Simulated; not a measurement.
# Molecular dynamics, with input and output: C13H28MoO3 (part 2 of 4)

C13H28MoO3 (Mo(CH)(OtBu)3); RKS revPBE-d3bjatm/def2-SVP. The geometry comes from this level: PBE-D4/def2-SVP.

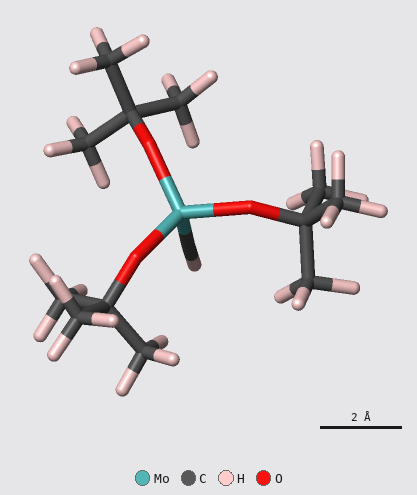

Figure 1. The geometry at step 2 of the log (stick view, seen at a tilt).

**Trajectory as extended XYZ (Å, eV, eV/Å), 16 frames, from step=0 to step=15**
```
45
Properties=species:S:1:pos:R:3:forces:R:3 step=0 time_fs=0.0 energy=-21922.16105 temperature=293.3
Mo    0.0266    0.0190   -0.2920   -0.0050   0.0005   0.1044
C    -0.0705   -0.0038    1.4514   -0.0052  -0.0031   0.0523
H    -0.1322   -0.0181    2.5528   -0.0003  -0.0008  -0.0002
O     1.6065    0.9405   -0.7379    0.0330   0.0160  -0.1198
C     2.6938    1.6072   -0.0602   -0.0104  -0.0042   0.0258
C     3.4085    0.5941    0.8422    0.0755  -0.1123   0.1063
C     3.6239    2.1137   -1.1707    0.0948   0.0510  -0.1089
C     2.1221    2.7711    0.7586   -0.0647   0.1260   0.0993
H     4.2684    1.0625    1.3629   -0.0169  -0.0020  -0.0118
H     2.7043    0.2017    1.6033    0.0162   0.0123  -0.0290
H     3.7846   -0.2586    0.2415   -0.0118   0.0095   0.0086
H     3.9932    1.2650   -1.7798   -0.0023   0.0038   0.0071
H     4.4973    2.6464   -0.7428   -0.0155  -0.0091   0.0019
H     3.0805    2.8097   -1.8402    0.0011  -0.0038   0.0081
H     1.4110    2.3867    1.5174    0.0201   0.0069  -0.0288
H     1.5802    3.4772    0.0974    0.0019  -0.0146   0.0100
H     2.9291    3.3267    1.2782   -0.0104  -0.0157  -0.0117
O    -1.5109    0.9112   -0.9110   -0.0158   0.0248  -0.1237
C    -2.7107    1.5008   -0.3648    0.0022  -0.0102   0.0285
C    -2.3194    2.6054    0.6237    0.0469   0.1204   0.1138
C    -3.4714    2.0771   -1.5665   -0.0757   0.0579  -0.1206
C    -3.5221    0.3989    0.3285   -0.0855  -0.1209   0.0848
H    -3.2196    3.0917    1.0513    0.0121  -0.0110  -0.0114
H    -1.7199    2.1786    1.4528   -0.0168   0.0090  -0.0324
H    -1.7101    3.3800    0.1155   -0.0052  -0.0170   0.0075
H    -2.8548    2.8404   -2.0815   -0.0055  -0.0071   0.0074
H    -4.4207    2.5506   -1.2434    0.0150  -0.0077   0.0036
H    -3.7077    1.2748   -2.2934    0.0015   0.0031   0.0093
H    -2.9365   -0.0354    1.1639   -0.0085   0.0146  -0.0308
H    -3.7613   -0.4117   -0.3893    0.0112   0.0101   0.0137
H    -4.4735    0.7992    0.7342    0.0193   0.0018  -0.0080
O     0.0730   -1.7768   -0.8547    0.0058  -0.0276  -0.1222
C     0.0601   -3.0923   -0.2584    0.0003   0.0082   0.0256
C     1.2924   -3.2350    0.6433    0.1321  -0.0130   0.1075
C    -1.2356   -3.2584    0.5446   -0.1415  -0.0144   0.0955
C     0.1146   -4.0783   -1.4328    0.0050  -0.1009  -0.1179
H     1.3355   -4.2437    1.1019   -0.0075   0.0140  -0.0098
H     2.2197   -3.0770    0.0564   -0.0137   0.0054   0.0074
H     1.2584   -2.4789    1.4534   -0.0021  -0.0167  -0.0285
H    -1.2784   -2.5035    1.3553    0.0040  -0.0170  -0.0288
H    -1.2957   -4.2687    0.9979    0.0078   0.0137  -0.0096
H    -2.1174   -3.1157   -0.1122    0.0141   0.0047   0.0089
H     1.0344   -3.9161   -2.0290   -0.0034   0.0003   0.0065
H    -0.7594   -3.9325   -2.0981    0.0041  -0.0004   0.0068
H     0.1101   -5.1260   -1.0699   -0.0004   0.0152   0.0030
45
Properties=species:S:1:pos:R:3:forces:R:3 step=1 time_fs=2.0 energy=-21921.50675 temperature=196.8
Mo    0.0266    0.0207   -0.2961    0.1412  -0.1332   1.2061
C    -0.0831    0.0085    1.4709    0.1923  -0.0186  -2.9101
H    -0.1283    0.0090    2.5221   -0.1129  -0.0055   1.9681
O     1.6110    0.9462   -0.7259   -0.1420  -0.1330  -0.2054
C     2.6991    1.6218   -0.0513   -0.2855  -0.4178  -0.1643
C     3.4078    0.5903    0.8527    1.1646   0.4880  -0.6113
C     3.6165    2.1159   -1.1751   -1.3720   0.9890  -0.6795
C     2.1209    2.7714    0.7628    0.6414   0.6708   0.9426
H     4.2664    1.0566    1.4088   -0.3103  -0.1608  -0.3031
H     2.7125    0.2130    1.5846   -0.6931  -0.4391   0.6262
H     3.8038   -0.2559    0.2362   -0.1650   0.2437   0.2283
H     4.0372    1.2737   -1.7093    0.0690  -0.6350  -0.6804
H     4.4525    2.6611   -0.7894    1.0553   0.7216   0.7191
H     3.0765    2.8520   -1.8820    0.4514  -1.0817   0.6899
H     1.3830    2.4029    1.5331    0.5414   0.1513  -0.3742
H     1.5927    3.5089    0.1162    0.1711  -0.1202   0.0579
H     3.0181    3.2823    1.2712   -1.1518  -0.2856  -0.3127
O    -1.5052    0.9100   -0.9092   -0.1699   0.1202  -0.2363
C    -2.7121    1.5019   -0.3684    0.1250  -0.1930   0.0486
C    -2.3170    2.5922    0.6299   -1.9796   0.2289  -0.9133
C    -3.4732    2.0702   -1.5801   -0.2200   0.6640   1.0597
C    -3.5176    0.4096    0.3335   -0.4289  -1.7819  -1.4588
H    -3.2181    3.0828    1.0470   -0.1409  -0.0794   0.0440
H    -1.7803    2.1676    1.4270    1.2484  -0.7469   1.5220
H    -1.7694    3.3696    0.1395    0.9412   0.8480  -0.5605
H    -2.8175    2.8214   -2.0659   -0.2870   0.1279  -0.0430
H    -4.4466    2.5238   -1.1982    0.7731  -0.2539  -0.6184
H    -3.6584    1.2645   -2.2864   -0.3056  -0.4139  -0.4560
H    -2.9813   -0.0224    1.1839    0.5203  -0.1756   0.2132
H    -3.7466   -0.4865   -0.4263    0.2463   1.6721   1.4002
H    -4.4426    0.8097    0.7651   -0.5190   0.1102  -0.1611
O     0.0770   -1.7824   -0.8520   -0.0213   0.1785  -0.1435
C     0.0604   -3.0988   -0.2527   -0.1442   0.0178  -0.7965
C     1.2884   -3.2353    0.6262   -0.1153  -0.0462   1.7083
C    -1.2354   -3.2694    0.5239   -0.0333   1.4743   0.0073
C     0.1135   -4.0856   -1.4340    0.4177  -0.2148  -0.4872
H     1.3320   -4.2196    1.1371   -0.1844  -0.1876  -0.1624
H     2.2338   -3.1542    0.0763    0.2072   0.4114  -0.2159
H     1.2142   -2.5037    1.4933    0.3082  -0.2290  -0.8606
H    -1.2680   -2.5106    1.3327   -0.1464   0.0774  -0.1012
H    -1.2810   -4.2168    0.9931   -0.0069  -1.7283   0.7608
H    -2.1288   -3.1730   -0.1143   -0.0407   0.1866  -0.1797
H     1.0578   -3.8924   -2.0253   -0.5376  -0.2295   0.3208
H    -0.7543   -3.9348   -2.1396    0.4079  -0.1858   0.5174
H     0.1412   -5.1400   -1.0325   -0.1096   0.5146  -0.4048
45
Properties=species:S:1:pos:R:3:forces:R:3 step=2 time_fs=4.0 energy=-21921.34081 temperature=160.3
Mo    0.0270    0.0215   -0.3000    0.2898  -0.1710   1.8116
C    -0.0938    0.0192    1.4799    0.2120  -0.0519  -2.0896
H    -0.1291    0.0367    2.5640   -0.0671  -0.0068   0.6476
O     1.6162    0.9514   -0.7163   -0.3057  -0.2365  -0.2717
C     2.7020    1.6363   -0.0438   -0.3715  -0.8815  -0.2457
C     3.4106    0.5876    0.8623    0.9470   0.7736  -0.4528
C     3.6058    2.1225   -1.1825    0.0380   0.6792  -0.3526
C     2.1231    2.7725    0.7715    1.2553   0.6599   1.0629
H     4.2591    1.0430    1.4438   -0.3050  -0.1202  -0.3543
H     2.7040    0.2000    1.5862   -0.5935  -0.3751   0.4333
H     3.8175   -0.2424    0.2427   -0.1309   0.0920   0.1240
H     4.0874    1.2554   -1.6710   -0.3844  -0.0074  -0.4709
H     4.4566    2.6996   -0.8138    0.4385   0.3400   0.5821
H     3.0919    2.8546   -1.8911    0.1675  -1.0598   0.4141
H     1.3750    2.4247    1.5294    0.4985  -0.0056  -0.1557
H     1.6169    3.5257    0.1468    0.0619   0.1517  -0.2167
H     3.0679    3.2292    1.2606   -1.4607  -0.0895  -0.1789
O    -1.5008    0.9080   -0.9086   -0.3039   0.1887  -0.3314
C    -2.7124    1.5030   -0.3712    0.2368  -0.3999   0.1041
C    -2.3191    2.5799    0.6319   -1.2108   0.2166  -0.2908
C    -3.4755    2.0654   -1.5899    0.2335   0.2744   1.3720
C    -3.5162    0.4146    0.3358   -0.4480  -1.8609  -0.9277
H    -3.2159    3.0647    1.0495   -0.3664  -0.0417   0.1340
H    -1.7889    2.1325    1.4580    0.7798  -0.2123   0.5859
H    -1.7961    3.3899    0.1428    0.8871   0.4829  -0.3021
H    -2.7941    2.8035   -2.0536   -0.4061   0.2895  -0.1479
H    -4.4384    2.4873   -1.1733    0.5350  -0.0559  -0.8008
H    -3.6210    1.2409   -2.2850   -0.4179  -0.3247  -0.4703
H    -3.0050   -0.0122    1.2165    0.5588  -0.0641  -0.1148
H    -3.7282   -0.4920   -0.4121    0.0995   1.6818   1.3821
H    -4.4305    0.8273    0.7957   -0.4628   0.0099  -0.4415
O     0.0814   -1.7859   -0.8500   -0.0563   0.2635  -0.1709
C     0.0602   -3.1043   -0.2492   -0.2257  -0.0356  -1.4718
C     1.2846   -3.2368    0.6144    0.2201  -0.5775   2.1934
C    -1.2367   -3.2770    0.5031   -0.3001   0.7328   0.7966
C     0.1123   -4.0944   -1.4362    0.7007   0.2063  -0.2819
H     1.3227   -4.2049    1.1713   -0.2816  -0.1836  -0.4032
H     2.2565   -3.2105    0.0857   -0.1338   0.5906  -0.1025
H     1.1860   -2.5366    1.4997    0.4908   0.1117  -0.9009
H    -1.2667   -2.5141    1.3118   -0.2710   0.1064  -0.1890
H    -1.2688   -4.2250    1.0186    0.0508  -1.0236   0.3572
H    -2.1454   -3.2225   -0.1274    0.1643   0.2502  -0.1201
H     1.0553   -3.8715   -2.0093   -0.3812  -0.3211   0.2057
H    -0.7332   -3.9430   -2.1593    0.2028  -0.2408   0.5296
H     0.1685   -5.1291   -1.0101   -0.1839   0.2454  -0.4797
45
Properties=species:S:1:pos:R:3:forces:R:3 step=3 time_fs=6.0 energy=-21921.19801 temperature=148.8
Mo    0.0273    0.0226   -0.3033    0.4496  -0.1480   2.1719
C    -0.1031    0.0323    1.4837    0.2271  -0.0550  -0.5079
H    -0.1284    0.0648    2.6270   -0.0310  -0.0568  -1.1979
O     1.6210    0.9570   -0.7085   -0.4642  -0.3334  -0.3254
C     2.7042    1.6460   -0.0364   -0.4681  -1.1229  -0.3673
C     3.4141    0.5857    0.8697   -0.2022   0.6600   0.2381
C     3.5952    2.1319   -1.1937    2.3678  -0.3499   1.0322
C     2.1274    2.7764    0.7855    1.2249   0.3185   0.4351
H     4.2441    1.0308    1.4603   -0.0167   0.0606  -0.1375
H     2.6829    0.1676    1.6039    0.1119   0.0930  -0.3288
H     3.8272   -0.2277    0.2575    0.0148  -0.2382  -0.1681
H     4.1236    1.2400   -1.6594   -0.8267   0.6956  -0.1386
H     4.4797    2.7448   -0.8190   -0.6330  -0.3944   0.1398
H     3.1133    2.8191   -1.8827   -0.6621  -0.0572  -0.6433
H     1.3796    2.4494    1.5230    0.1346  -0.2911   0.2899
H     1.6402    3.5455    0.1817   -0.0244   0.3630  -0.4580
H     3.0690    3.1737    1.2506   -0.8062   0.4489   0.3397
O    -1.4965    0.9057   -0.9101   -0.4478   0.2346  -0.3962
C    -2.7122    1.5023   -0.3737    0.3623  -0.4768   0.2172
C    -2.3243    2.5691    0.6326    0.5258   0.7389   0.5437
C    -3.4772    2.0609   -1.5950    1.0462  -1.0421   0.6349
C    -3.5171    0.4133    0.3369   -0.2220   0.0227   1.2168
H    -3.2194    3.0403    1.0630   -0.4388  -0.0036   0.1504
H    -1.7652    2.0961    1.5119   -0.1646   0.6338  -1.0292
H    -1.7959    3.4370    0.1316    0.1591  -0.7663   0.4528
H    -2.7953    2.7931   -2.0548   -0.3437   0.4122  -0.2351
H    -4.4109    2.4528   -1.1761   -0.4282   0.3584  -0.5361
H    -3.5951    1.1983   -2.2957   -0.3820   0.4495   0.0871
H    -3.0068   -0.0020    1.2448    0.3653   0.1472  -0.5355
H    -3.7017   -0.4264   -0.3450   -0.4398  -0.1933  -0.1421
H    -4.4364    0.8493    0.8164    0.0236  -0.2710  -0.7578
O     0.0858   -1.7874   -0.8474   -0.1041   0.2826  -0.2265
C     0.0590   -3.1089   -0.2517   -0.2302  -0.0882  -1.7364
C     1.2808   -3.2401    0.6082    0.5492  -1.5037   1.6345
C    -1.2391   -3.2836    0.4855   -0.5701  -0.8562   1.8345
C     0.1139   -4.1024   -1.4388    0.6030   0.8868   0.3437
H     1.2988   -4.2020    1.1940   -0.2374  -0.0683  -0.6150
H     2.2686   -3.2377    0.0879   -0.4310   0.5843   0.0128
H     1.1831   -2.5663    1.4676    0.4498   0.9190  -0.0797
H    -1.2742   -2.5113    1.2853   -0.3509   0.1160  -0.1901
H    -1.2520   -4.2689    1.0664    0.0346   0.6725  -0.6667
H    -2.1568   -3.2625   -0.1502    0.4126   0.2181   0.0652
H     1.0325   -3.8611   -1.9813    0.5075  -0.1869  -0.3227
H    -0.6981   -3.9537   -2.1640   -0.4461  -0.2022   0.1296
H     0.1914   -5.1015   -1.0038   -0.1988  -0.6107  -0.2281
45
Properties=species:S:1:pos:R:3:forces:R:3 step=4 time_fs=8.0 energy=-21920.83417 temperature=109.0
Mo    0.0273    0.0243   -0.3056    0.5703  -0.1390   2.4797
C    -0.1106    0.0479    1.4879    0.2766  -0.0745  -0.2494
H    -0.1263    0.0929    2.6514   -0.0454  -0.0925  -1.6937
O     1.6232    0.9630   -0.7016   -0.5521  -0.3990  -0.3561
C     2.7069    1.6510   -0.0308   -0.6103  -1.1404  -0.5004
C     3.4161    0.5843    0.8756   -0.6838   0.4270   0.3803
C     3.5925    2.1392   -1.2035    2.8123  -0.7196   2.0854
C     2.1323    2.7820    0.8020   -0.0408   0.0862  -0.6348
H     4.2314    1.0300    1.4723    0.1661   0.1354   0.0038
H     2.6719    0.1445    1.6121    0.4294   0.3513  -0.6602
H     3.8379   -0.2284    0.2676    0.0171  -0.1983  -0.1945
H     4.1274    1.2588   -1.6598   -0.6658   0.4456  -0.1547
H     4.4701    2.7697   -0.8148   -0.7934  -0.4893  -0.0590
H     3.1116    2.7764   -1.8998   -1.1398   0.6309  -1.2103
H     1.3741    2.4617    1.5268    0.0580  -0.3662   0.3340
H     1.6558    3.5804    0.1995    0.2008  -0.0256  -0.2022
H     3.0419    3.1346    1.2549    0.4856   1.0662   1.0611
O    -1.4926    0.9036   -0.9139   -0.5671   0.2659  -0.4235
C    -2.7102    1.5005   -0.3779    0.3866  -0.4839   0.3631
C    -2.3282    2.5607    0.6360    0.9077   1.3514   0.5734
C    -3.4764    2.0520   -1.5987    1.5702  -1.5358   0.0041
C    -3.5186    0.4123    0.3434    0.2529   2.6346   2.9169
H    -3.2396    3.0130    1.0746   -0.1543  -0.0561   0.0374
H    -1.7506    2.0867    1.5258   -0.4114   0.7686  -1.3620
H    -1.7896    3.4643    0.1309   -0.2864  -1.3835   0.8052
H    -2.8095    2.7944   -2.0723   -0.3517   0.2935  -0.1474
H    -4.4007    2.4351   -1.1953   -0.9748   0.5139  -0.3111
H    -3.5752    1.1673   -2.3049   -0.3860   0.8698   0.3954
H    -2.9965    0.0169    1.2460    0.3612   0.1018  -0.3544
H    -3.6869   -0.3746   -0.2854   -1.0128  -2.6726  -2.1260
H    -4.4423    0.8625    0.8131    0.1952  -0.3730  -0.7582
O     0.0893   -1.7884   -0.8443   -0.1571   0.3249  -0.3207
C     0.0564   -3.1117   -0.2614   -0.1368  -0.0474  -1.4497
C     1.2785   -3.2466    0.6060    0.2473  -1.8178   1.0013
C    -1.2427   -3.2941    0.4754   -0.4147  -1.2179   1.9976
C     0.1185   -4.1074   -1.4395    0.5810   1.2174   0.5698
H     1.2604   -4.2047    1.1896   -0.0696  -0.1130  -0.5290
H     2.2590   -3.2382    0.0897   -0.2158   0.4341  -0.1193
H     1.2019   -2.5658    1.4324    0.3015   1.3689   0.5776
H    -1.2942   -2.5006    1.2481   -0.3587   0.1443  -0.0711
H    -1.2231   -4.2832    1.0934   -0.0934   1.1292  -0.9804
H    -2.1526   -3.2991   -0.1700    0.3596   0.1494   0.0953
H     1.0326   -3.8612   -1.9588    0.9163  -0.0848  -0.6274
H    -0.6790   -3.9679   -2.1629   -0.7768  -0.1626  -0.1740
H     0.2087   -5.0883   -1.0033   -0.1965  -1.1174  -0.0121
```

Cost: the run behind this (45 atoms in its input) needed 89 s of wall time on one NVIDIA H100 GPU, with 2 threads of AMD EPYC 7R13. Command: `dft run in.yaml --threads 2 --pin off --events-out ev --progress --plain --max-ram 32768MiB --backend cuda --devices 0, --max-vram 18GiB`. The host and GPU were shared with other jobs. The program was a development build.
